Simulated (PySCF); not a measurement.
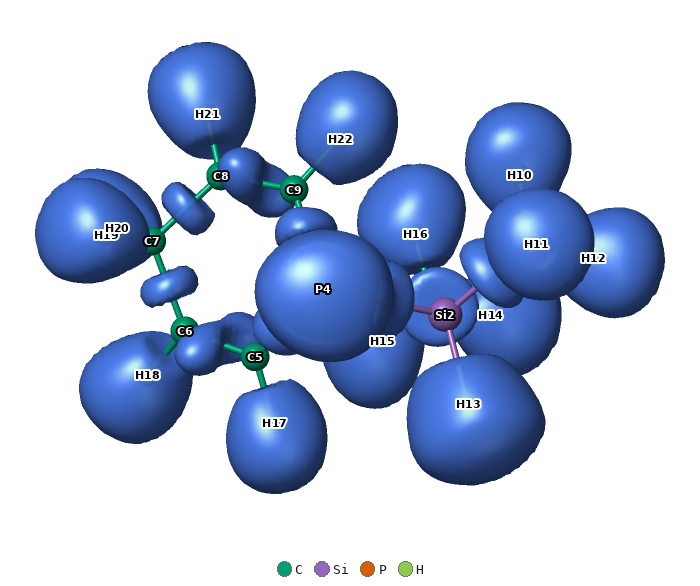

Figure. C7H13PSi (SMILES C[SiH](C)P1C=CCC=C1). Isosurface of the ELF at 0.8 (blue), seen at a tilt. Only the valence region is drawn (cores and ρ < 0.01 e/Å³ removed).

Geometry: GFN2-xTB.

Computed with PySCF, PBE0/pcSseg-1, SCF density, gas phase, non-relativistic.

```csv
atom,x (Å),y (Å),z (Å)
C,-2.8186,1.1551,-0.8862
Si,-1.6760,-0.3316,-0.5605
C,-1.7302,-0.8005,1.2894
P,0.4109,0.1913,-1.2703
C,1.2338,-1.2809,-0.6312
C,2.2679,-1.2569,0.1987
C,2.9017,-0.0105,0.7394
C,1.9460,1.1402,0.8392
C,0.8816,1.3095,0.0663
H,-2.5805,1.9940,-0.2390
H,-2.7342,1.4954,-1.9132
H,-3.8543,0.8853,-0.7089
H,-2.1047,-1.4819,-1.3784
H,-2.7284,-1.0869,1.6065
H,-1.0620,-1.6326,1.4921
H,-1.4085,0.0326,1.9094
H,0.8434,-2.2207,-1.0004
H,2.7109,-2.1866,0.5354
H,3.7398,0.2765,0.0894
H,3.3278,-0.2172,1.7258
H,2.1730,1.8643,1.6125
H,0.2504,2.1815,0.1810
```

Question: What do the ELF domains correspond to?

Answer: At this value the surface marks out four regions between bonded C–C atoms (shared pairs), two regions between bonded C–P atoms (shared pairs), two regions between bonded C–Si atoms (shared pairs), 13 regions around hydrogen nuclei and one region on P in which the atom's valence shell and bonds are merged.

Values along some short contacts:
C–C (1.33 Å): the ELF peaks at about 0.90 between the atoms: a multiple bond. C–P (1.80 Å): the ELF peaks at about 0.95 between the atoms: localised, covalent bonding.

Cost: the PBE0/pcSseg-1 NMR shielding run behind this (22 atoms in its input) took 64 s on one thread of Arm Neoverse V1, with a peak memory of 1.1 GiB. The host was shared, so the time is rough.
